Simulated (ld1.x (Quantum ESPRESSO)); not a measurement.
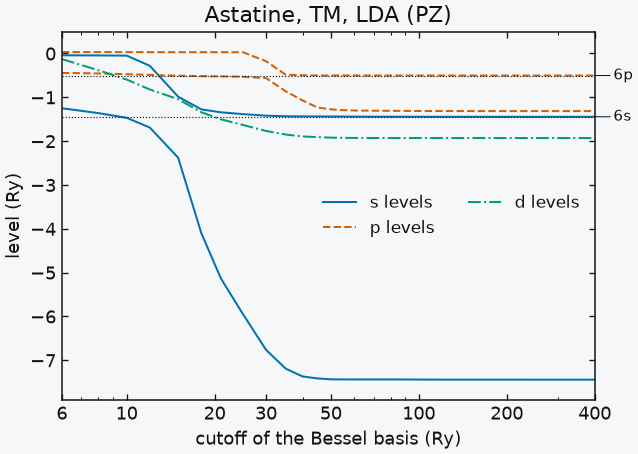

Figure 1. The pseudo-atom Hamiltonian at the reference potential is diagonalised in spherical Bessel functions (20 bohr box) up to the cutoff. Curves: the lowest levels of each channel that holds a bound state. Dotted lines: the all-electron valence levels.

- Ghost states: below the valence levels: s at -101.3 eV, d at -26.3 eV, p at -17.9 eV. A ghost is a state of the pseudo-atom that lies below a valence level of its channel, or is bound in a channel without one, and matches no all-electron valence level; bound levels above the valence ones can be real empty states. In Ry: s -7.45, d -1.93, p -1.32.
- All-electron valence levels: 6s: -1.45 Ry; 6p: -0.50 Ry.
- Onset of the ghost: the lowest s curve lies clearly below the lowest valence level of its channel from about 12 Ry on and ends at -7.45 Ry.

# Pseudopotential generation: At (part 1 of 2)

- system: astatine (At, Z = 85), core [Xe] 4f14 5d10, reference valence 6s2 6p5, valence charge 7.
- method: TM potential, LDA (PZ), scalar-relativistic, made with ld1.x (Quantum ESPRESSO) 7.5

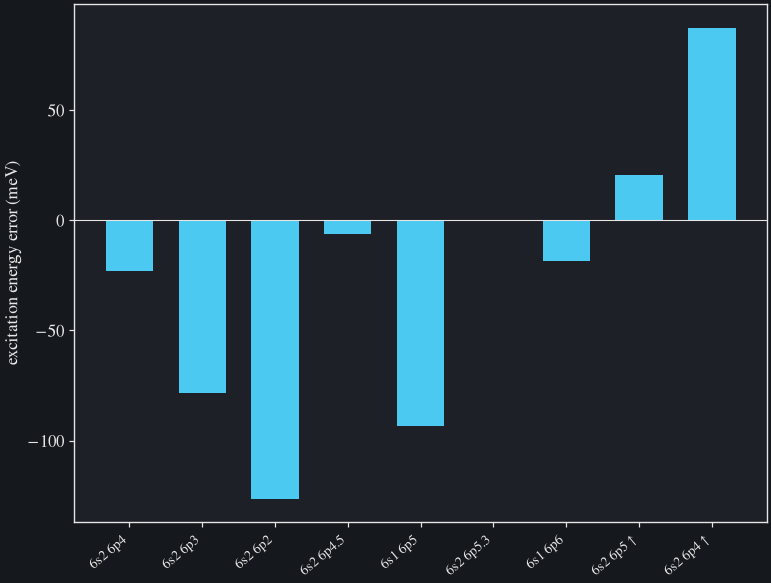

Figure 2. Errors, all-electron minus pseudo, of the energies of valence configurations relative to the unpolarised reference 6s2 6p5. An arrow marks spin-polarised runs filled by Hund’s rule.

- Worst configuration: 6s2 6p2 (charge +3): the error is -126 meV on an all-electron energy of +57.61 eV relative to the reference, or 0.22 %.
- Errors in meV: 6s2 6p4: -23; 6s2 6p3: -78; 6s2 6p2: -126; 6s2 6p4.5: -6.3; 6s1 6p5: -93; 6s2 6p5.3: -0.5; 6s1 6p6: -19; 6s2 6p5 ↑: +21; 6s2 6p4 ↑: +87. The potential isn't sound: its ghost test gives ghost states below the valence levels: s at -101.3 eV, d at -26.3 eV, p at -17.9 eV.

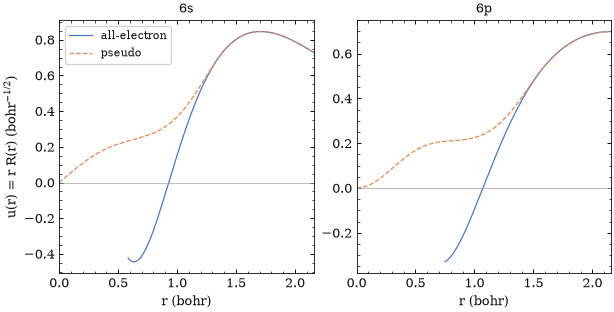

Figure 3. Pseudo-waves (dashed) against the all-electron radial functions (solid). The innermost oscillations of some all-electron curves aren't drawn. Reference configuration 6s2 6p5.

- Matching radii: 6s at 1.46 bohr; 6p at 1.66 bohr. The curves merge smoothly, so the plot gives these only roughly.
- Nodes of the pseudo-waves: 6s has no node; 6p has no node.
- Cutoffs needed: 70 Ry (loose) and 160 Ry (tight), as the cutoffs, on a coarse ladder, from which the occupation-weighted sum of valence levels, in a spherical-Bessel basis at the reference potential, stays within 10 and 1 mRy of its value at 400 Ry.

These pictures come from the run below.

### Input
```
 &input
   title='At', zed=85., rel=1, dft='PZ', iswitch=3,
   config='[Xe] 4f14 5d10 6s2 6p5',
   nld=2, rlderiv=1.80, eminld=-3.0, emaxld=5.0, deld=0.02
 /
 &inputp
   pseudotype=2, tm=.true., lloc=-1, rcloc=1.54,
   nlcc=.false.,
   file_pseudopw='At.UPF', file_wfcaegen='ae.wfc', file_wfcncgen='nc.wfc', file_beta='beta', file_chi='chi'
 /
2
6S  1  0   2.00   0.00  1.46  1.46  0.0
6P  2  1   5.00   0.00  1.66  1.66  0.0
 &test
   configts(1)='6s2 6p5'
 /
```

### Input of the test run
```
 &input
   title='At', zed=85., rel=1, dft='PZ', iswitch=2,
   config='[Xe] 4f14 5d10 6s2 6p5'
 /
 &test
   file_pseudo='At.UPF', nconf=10,
   configts(1)='6s2 6p5',
   configts(2)='6s2 6p4',
   configts(3)='6s2 6p3',
   configts(4)='6s2 6p2',
   configts(5)='6s2 6p4.5',
   configts(6)='6s1 6p5',
   configts(7)='6s2 6p5.3',
   configts(8)='6s1 6p6',
   configts(9)='6s2 6p5', lsdts(9)=1,
   configts(10)='6s2 6p4', lsdts(10)=1
 /
```

Command:
```bash
ld1.x < At.in > At.out
```

### The program's output
```
     Program LD1 v.7.5
     --------------------------- All-electron run ----------------------------

     At
     scalar relativistic calculation

     atomic number is 85.00
     dft =PZ   lsd =0 sic =0 latt =0  beta=0.20 tr2=1.0E-14
     Exchange-correlation= PZ
                           (   1   1   0   0   0   0   0)
     mesh =1285 r(mesh) = 100.21809 a.u. xmin = -7.00 dx = 0.01250
     1 Ry =  13.60569312 eV, c = 137.03599908

     n l     nl                  e(Ry)          e(Ha)          e(eV)
     1 0     1S 1( 2.00)     -7046.3846     -3523.1923    -95870.9470
     2 0     2S 1( 2.00)     -1277.5264      -638.7632    -17381.6319
     2 1     2P 1( 6.00)     -1086.5994      -543.2997    -14783.9384
     3 0     3S 1( 2.00)      -311.6756      -155.8378     -4240.5624
     3 1     3P 1( 6.00)      -257.5354      -128.7677     -3503.9471
     4 0     4S 1( 2.00)       -73.3487       -36.6743      -997.9593
     4 1     4P 1( 6.00)       -55.6203       -27.8102      -756.7533
     3 2     3D 1(10.00)      -204.8528      -102.4264     -2787.1641
     5 0     5S 1( 2.00)       -13.7244        -6.8622      -186.7305
     5 1     5P 1( 6.00)        -8.5923        -4.2962      -116.9044
     4 2     4D 1(10.00)       -35.9057       -17.9528      -488.5219
     4 3     4F 1(14.00)       -14.3215        -7.1608      -194.8542
     5 2     5D 1(10.00)        -2.9204        -1.4602       -39.7343
     6 0     6S 1( 2.00)        -1.4452        -0.7226       -19.6632
     6 1     6P 1( 5.00)        -0.5038        -0.2519        -6.8543

     final scf error:  4.0E-15 reached in  28 iterations

     Etot =  -45711.929594 Ry,  -22855.964797 Ha, -621942.486114 eV

     Ekin =   52245.884097 Ry,   26122.942049 Ha,  710841.465964 eV
     Encl = -114594.920005 Ry,  -57297.460003 Ha,-1559143.315043 eV
     Eh   =   17435.586955 Ry,    8717.793477 Ha,  237223.245526 eV
     Exc  =    -798.480641 Ry,    -399.240320 Ha,  -10863.882561 eV

     normalization and overlap integrals

     s(1S/1S) =  1.000000  <r> =   0.0153  <r2> =    0.0003  r(max) =   0.0093
     s(2S/2S) =  1.000000  <r> =   0.0643  <r2> =    0.0049  r(max) =   0.0541
     s(2P/2P) =  1.000000  <r> =   0.0588  <r2> =    0.0042  r(max) =   0.0454
     s(3S/3S) =  1.000000  <r> =   0.1660  <r2> =    0.0315  r(max) =   0.1526
     s(3P/3P) =  1.000000  <r> =   0.1686  <r2> =    0.0330  r(max) =   0.1545
     s(4S/4S) =  1.000000  <r> =   0.3634  <r2> =    0.1490  r(max) =   0.3438
     s(4P/4P) =  1.000000  <r> =   0.3887  <r2> =    0.1716  r(max) =   0.3660
     s(3D/3D) =  1.000000  <r> =   0.1529  <r2> =    0.0273  r(max) =   0.1249
     s(5S/5S) =  1.000000  <r> =   0.7878  <r2> =    0.6946  r(max) =   0.7370
     s(5P/5P) =  1.000000  <r> =   0.8947  <r2> =    0.9009  r(max) =   0.8145
     s(4D/4D) =  1.000000  <r> =   0.4066  <r2> =    0.1906  r(max) =   0.3706
     s(4F/4F) =  1.000000  <r> =   0.4178  <r2> =    0.2072  r(max) =   0.3270
     s(5D/5D) =  1.000000  <r> =   1.1235  <r2> =    1.4504  r(max) =   0.9703
     s(6S/6S) =  1.000000  <r> =   1.9474  <r2> =    4.2769  r(max) =   1.7029
     s(6P/6P) =  1.000000  <r> =   2.6292  <r2> =    7.9520  r(max) =   2.1594

     ------------------------ End of All-electron run ------------------------

     --------------------- Generating NC pseudopotential ---------------------

      Generating local potential from pseudized AE potential:
      Matching radius rcloc =   1.5400

      Local pseudo, rcloc= 1.541 Estimated cut-off energy=    10.61 Ry

      Wfc   6S  rcut= 1.466  Using Troullier-Martins method

      Wfc   6P  rcut= 1.661  Using Troullier-Martins method

     ------------------- End of pseudopotential generation -------------------

     --------------------------- All-electron run ----------------------------

     At
     scalar relativistic calculation

     atomic number is 85.00
     dft =PZ   lsd =0 sic =0 latt =0  beta=0.20 tr2=1.0E-14
     Exchange-correlation= PZ
                           (   1   1   0   0   0   0   0)
     mesh =1285 r(mesh) = 100.21809 a.u. xmin = -7.00 dx = 0.01250
     1 Ry =  13.60569312 eV, c = 137.03599908

     n l     nl                  e(Ry)          e(Ha)          e(eV)
     1 0     1S 1( 2.00)     -7046.3846     -3523.1923    -95870.9470
     2 0     2S 1( 2.00)     -1277.5264      -638.7632    -17381.6319
     2 1     2P 1( 6.00)     -1086.5994      -543.2997    -14783.9384
     3 0     3S 1( 2.00)      -311.6756      -155.8378     -4240.5624
     3 1     3P 1( 6.00)      -257.5354      -128.7677     -3503.9471
     4 0     4S 1( 2.00)       -73.3487       -36.6743      -997.9593
     4 1     4P 1( 6.00)       -55.6203       -27.8102      -756.7533
     3 2     3D 1(10.00)      -204.8528      -102.4264     -2787.1641
     5 0     5S 1( 2.00)       -13.7244        -6.8622      -186.7305
     5 1     5P 1( 6.00)        -8.5923        -4.2962      -116.9044
     4 2     4D 1(10.00)       -35.9057       -17.9528      -488.5219
     4 3     4F 1(14.00)       -14.3215        -7.1608      -194.8542
     5 2     5D 1(10.00)        -2.9204        -1.4602       -39.7343
     6 0     6S 1( 2.00)        -1.4452        -0.7226       -19.6632
     6 1     6P 1( 5.00)        -0.5038        -0.2519        -6.8543

     final scf error:  4.0E-15 reached in  28 iterations

     Etot =  -45711.929594 Ry,  -22855.964797 Ha, -621942.486114 eV

     Ekin =   52245.884097 Ry,   26122.942049 Ha,  710841.465964 eV
     Encl = -114594.920005 Ry,  -57297.460003 Ha,-1559143.315043 eV
     Eh   =   17435.586955 Ry,    8717.793477 Ha,  237223.245526 eV
     Exc  =    -798.480641 Ry,    -399.240320 Ha,  -10863.882561 eV

     normalization and overlap integrals

     s(1S/1S) =  1.000000  <r> =   0.0153  <r2> =    0.0003  r(max) =   0.0093
     s(2S/2S) =  1.000000  <r> =   0.0643  <r2> =    0.0049  r(max) =   0.0541
     s(2P/2P) =  1.000000  <r> =   0.0588  <r2> =    0.0042  r(max) =   0.0454
     s(3S/3S) =  1.000000  <r> =   0.1660  <r2> =    0.0315  r(max) =   0.1526
     s(3P/3P) =  1.000000  <r> =   0.1686  <r2> =    0.0330  r(max) =   0.1545
     s(4S/4S) =  1.000000  <r> =   0.3634  <r2> =    0.1490  r(max) =   0.3438
     s(4P/4P) =  1.000000  <r> =   0.3887  <r2> =    0.1716  r(max) =   0.3660
     s(3D/3D) =  1.000000  <r> =   0.1529  <r2> =    0.0273  r(max) =   0.1249
     s(5S/5S) =  1.000000  <r> =   0.7878  <r2> =    0.6946  r(max) =   0.7370
     s(5P/5P) =  1.000000  <r> =   0.8947  <r2> =    0.9009  r(max) =   0.8145
     s(4D/4D) =  1.000000  <r> =   0.4066  <r2> =    0.1906  r(max) =   0.3706
     s(4F/4F) =  1.000000  <r> =   0.4178  <r2> =    0.2072  r(max) =   0.3270
     s(5D/5D) =  1.000000  <r> =   1.1235  <r2> =    1.4504  r(max) =   0.9703
     s(6S/6S) =  1.000000  <r> =   1.9474  <r2> =    4.2769  r(max) =   1.7029
     s(6P/6P) =  1.000000  <r> =   2.6292  <r2> =    7.9520  r(max) =   2.1594

     ------------------------ End of All-electron run ------------------------

     Computing logarithmic derivative in   1.80150
     Computing logarithmic derivative in   1.80150
     Computing the partial wave expansion
     R is outside the sphere for l=    0 j= 0.00
     R is outside the sphere for l=    1 j= 0.00

     ---------------------- Testing the pseudopotential ----------------------

     At
     scalar relativistic calculation

     atomic number is 85.00   valence charge is  7.00
     dft =PZ   lsd =0 sic =0 latt =0  beta=0.20 tr2=1.0E-14
     mesh =1285 r(mesh) = 100.21809 xmin = -7.00 dx = 0.01250

     n l     nl             e AE (Ry)        e PS (Ry)    De AE-PS (Ry)
     1 0     6S   1( 2.00)       -1.44522       -1.44521       -0.00000
     2 1     6P   1( 5.00)       -0.50378       -0.50377       -0.00001

     eps = 9.7E-16  iter =  4

     Etot =  -45711.929594 Ry,  -22855.964797 Ha, -621942.486114 eV
     Etotps =   -22.340524 Ry,     -11.170262 Ha,    -303.958307 eV

     Ekin =       6.446905 Ry,       3.223452 Ha,      87.714611 eV
     Encl =     -49.943175 Ry,     -24.971587 Ha,    -679.511507 eV
     Ehrt =      18.171719 Ry,       9.085859 Ha,     247.238826 eV
     Ecxc =      -4.078636 Ry,      -2.039318 Ha,     -55.492675 eV
     Epseu=       7.062664 Ry,       3.531332 Ha,      96.092439 eV

     ---------------------- End of pseudopotential test ----------------------
```

### Output of the test run (extracts)
```
     ---------------------- Testing the pseudopotential ----------------------

     At
     scalar relativistic calculation

     atomic number is 85.00   valence charge is  7.00
     dft =PZ   lsd =0 sic =0 latt =0  beta=0.20 tr2=1.0E-14
     mesh =1285 r(mesh) = 100.21809 xmin = -7.00 dx = 0.01250

     n l     nl             e AE (Ry)        e PS (Ry)    De AE-PS (Ry)
     1 0     6S   1( 2.00)       -1.44522       -1.44521       -0.00000
     2 1     6P   1( 5.00)       -0.50378       -0.50377       -0.00001

     eps = 8.4E-16  iter =  4

     Etot =  -45711.929594 Ry,  -22855.964797 Ha, -621942.486113 eV
     Etotps =   -22.340524 Ry,     -11.170262 Ha,    -303.958308 eV

     Ekin =       6.446905 Ry,       3.223452 Ha,      87.714611 eV
     Encl =     -49.943175 Ry,     -24.971587 Ha,    -679.511509 eV
     Ehrt =      18.171719 Ry,       9.085859 Ha,     247.238826 eV
     Ecxc =      -4.078636 Ry,      -2.039318 Ha,     -55.492675 eV
     Epseu=       7.062664 Ry,       3.531332 Ha,      96.092439 eV

     ---------------------- End of pseudopotential test ----------------------

     ---------------------- Testing the pseudopotential ----------------------

     At
     scalar relativistic calculation

     atomic number is 85.00   valence charge is  7.00
     dft =PZ   lsd =0 sic =0 latt =0  beta=0.20 tr2=1.0E-14
     mesh =1285 r(mesh) = 100.21809 xmin = -7.00 dx = 0.01250

     n l     nl             e AE (Ry)        e PS (Ry)    De AE-PS (Ry)
     1 0     6S   1( 2.00)       -2.07150       -2.07817        0.00666  !
     2 1     6P   1( 4.00)       -1.08031       -1.08289        0.00257

     eps = 9.1E-15  iter =  9

     Etot =  -45711.143738 Ry,  -22855.571869 Ha, -621931.793998 eV
     Etotps =   -21.552990 Ry,     -10.776495 Ha,    -293.243369 eV
     dEtot_ae =       0.785856 Ry
     dEtot_ps =       0.787534 Ry,   Delta E=      -0.001678 Ry

     Ekin =       5.863900 Ry,       2.931950 Ha,      79.782417 eV
     Encl =     -44.671980 Ry,     -22.335990 Ha,    -607.793247 eV
     Ehrt =      14.140840 Ry,       7.070420 Ha,     192.395931 eV
     Ecxc =      -3.536762 Ry,      -1.768381 Ha,     -48.120094 eV
     Epseu=       6.651012 Ry,       3.325506 Ha,      90.491624 eV

     ---------------------- End of pseudopotential test ----------------------

     ---------------------- Testing the pseudopotential ----------------------

     At
     scalar relativistic calculation

     atomic number is 85.00   valence charge is  7.00
     dft =PZ   lsd =0 sic =0 latt =0  beta=0.20 tr2=1.0E-14
     mesh =1285 r(mesh) = 100.21809 xmin = -7.00 dx = 0.01250

     n l     nl             e AE (Ry)        e PS (Ry)    De AE-PS (Ry)
     1 0     6S   1( 2.00)       -2.76349       -2.77523        0.01173  !
     2 1     6P   1( 3.00)       -1.71722       -1.72091        0.00369

     eps = 4.6E-15  iter = 17

     Etot =  -45709.750058 Ry,  -22854.875029 Ha, -621912.832014 eV
     Etotps =   -20.155228 Ry,     -10.077614 Ha,    -274.225852 eV
     dEtot_ae =       2.179536 Ry
     dEtot_ps =       2.185295 Ry,   Delta E=      -0.005759 Ry

     Ekin =       5.130601 Ry,       2.565301 Ha,      69.805387 eV
     Encl =     -38.831632 Ry,     -19.415816 Ha,    -528.331273 eV
     Ehrt =      10.335197 Ry,       5.167598 Ha,     140.617513 eV
     Ecxc =      -2.937141 Ry,      -1.468570 Ha,     -39.961839 eV
     Epseu=       6.147747 Ry,       3.073874 Ha,      83.644359 eV

     ---------------------- End of pseudopotential test ----------------------

     ---------------------- Testing the pseudopotential ----------------------

     At
     scalar relativistic calculation

     atomic number is 85.00   valence charge is  7.00
     dft =PZ   lsd =0 sic =0 latt =0  beta=0.20 tr2=1.0E-14
     mesh =1285 r(mesh) = 100.21809 xmin = -7.00 dx = 0.01250

     n l     nl             e AE (Ry)        e PS (Ry)    De AE-PS (Ry)
     1 0     6S   1( 2.00)       -3.50630       -3.51841        0.01211  !
     2 1     6P   1( 2.00)       -2.40121       -2.40142        0.00021

     eps = 5.1E-15  iter = 11

     Etot =  -45707.695408 Ry,  -22853.847704 Ha, -621884.877079 eV
     Etotps =   -18.097042 Ry,      -9.048521 Ha,    -246.222805 eV
     dEtot_ae =       4.234186 Ry
     dEtot_ps =       4.243481 Ry,   Delta E=      -0.009295 Ry

     Ekin =       4.257413 Ry,       2.128706 Ha,      57.925049 eV
     Encl =     -32.581393 Ry,     -16.290696 Ha,    -443.292429 eV
     Ehrt =       6.959361 Ry,       3.479681 Ha,      94.686935 eV
     Ecxc =      -2.309744 Ry,      -1.154872 Ha,     -31.425673 eV
     Epseu=       5.577321 Ry,       2.788660 Ha,      75.883314 eV

     ---------------------- End of pseudopotential test ----------------------

     ---------------------- Testing the pseudopotential ----------------------

     At
     scalar relativistic calculation

     atomic number is 85.00   valence charge is  7.00
     dft =PZ   lsd =0 sic =0 latt =0  beta=0.20 tr2=1.0E-14
     mesh =1285 r(mesh) = 100.21809 xmin = -7.00 dx = 0.01250

     n l     nl             e AE (Ry)        e PS (Ry)    De AE-PS (Ry)
     1 0     6S   1( 2.00)       -1.74884       -1.75216        0.00332
     2 1     6P   1( 4.50)       -0.78337       -0.78465        0.00128

     eps = 9.4E-15  iter = 20

     Etot =  -45711.608748 Ry,  -22855.804374 Ha, -621938.120781 eV
     Etotps =   -22.019214 Ry,     -11.009607 Ha,    -299.586673 eV
     dEtot_ae =       0.320846 Ry
     dEtot_ps =       0.321309 Ry,   Delta E=      -0.000463 Ry

     Ekin =       6.176370 Ry,       3.088185 Ha,      84.033799 eV
     Encl =     -47.394078 Ry,     -23.697039 Ha,    -644.829275 eV
     Ehrt =      16.145000 Ry,       8.072500 Ha,     219.663910 eV
     Ecxc =      -3.817171 Ry,      -1.908585 Ha,     -51.935253 eV
     Epseu=       6.870664 Ry,       3.435332 Ha,      93.480145 eV

     ---------------------- End of pseudopotential test ----------------------

     ---------------------- Testing the pseudopotential ----------------------

     At
     scalar relativistic calculation

     atomic number is 85.00   valence charge is  7.00
     dft =PZ   lsd =0 sic =0 latt =0  beta=0.20 tr2=1.0E-14
     mesh =1285 r(mesh) = 100.21809 xmin = -7.00 dx = 0.01250

     n l     nl             e AE (Ry)        e PS (Ry)    De AE-PS (Ry)
     1 0     6S   1( 1.00)       -2.14586       -2.15815        0.01229  !
     2 1     6P   1( 5.00)       -1.13178       -1.13819        0.00641  !

     eps = 4.6E-15  iter = 23

     Etot =  -45710.141165 Ry,  -22855.070583 Ha, -621918.153301 eV
     Etotps =   -20.545235 Ry,     -10.272618 Ha,    -279.532164 eV
     dEtot_ae =       1.788429 Ry
     dEtot_ps =       1.795288 Ry,   Delta E=      -0.006860 Ry

     Ekin =       6.102093 Ry,       3.051047 Ha,      83.023207 eV
     Encl =     -42.611280 Ry,     -21.305640 Ha,    -579.756002 eV
     Ehrt =      13.748854 Ry,       6.874427 Ha,     187.062695 eV
     Ecxc =      -3.463191 Ry,      -1.731595 Ha,     -47.119109 eV
     Epseu=       5.678288 Ry,       2.839144 Ha,      77.257045 eV

     ---------------------- End of pseudopotential test ----------------------
```

(Continued in part 2.) Outcome of the run: generated, with a ghost state.

Run time: the run behind this took 1.6 s of wall time on one thread (processor not recorded).
